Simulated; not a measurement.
# Ionic liquid EMIM+ formate with water at 400 K: density of states

Ionic liquid EMIM+ formate with water at 400 K. The cell, 133 atoms, is a snapshot of molecular dynamics with a classical force field. Calculated with the PBE functional (a plane-wave cutoff of 420 eV and the Γ point alone). The curves show what each element contributes.

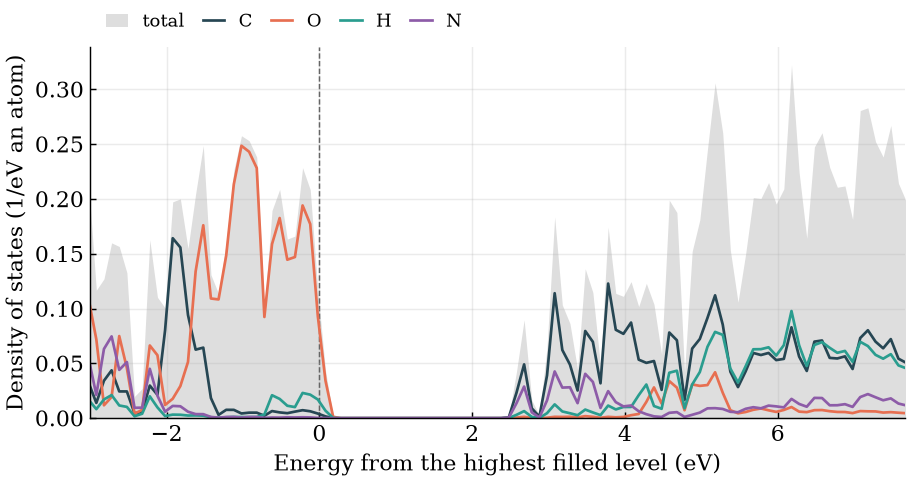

Filled and empty levels are 2.7 eV apart. Only the Γ point was run; other k-points may narrow this a little. The uppermost 1.5 eV of filled states are almost all O p. In the first eV above the gap, C p has the largest share (about 60 %). Above the gap the curves fall short of the total, since atomic orbitals describe the empty states only in part. Gaps from PBE are as a rule too small. Another cell of the same composition would give somewhat different levels, above all at the edges of the gap, where single levels can stand apart from the rest.

Run time: 14 s on 8 threads of Intel Xeon Platinum 8259CL at 2.50GHz (Skylake/Cascade Lake), shared host (SCF and DOS, PBE+D3(BJ), H72C35N10O16, 133 atoms, k-mesh 1×1×1, cutoff 420 eV).
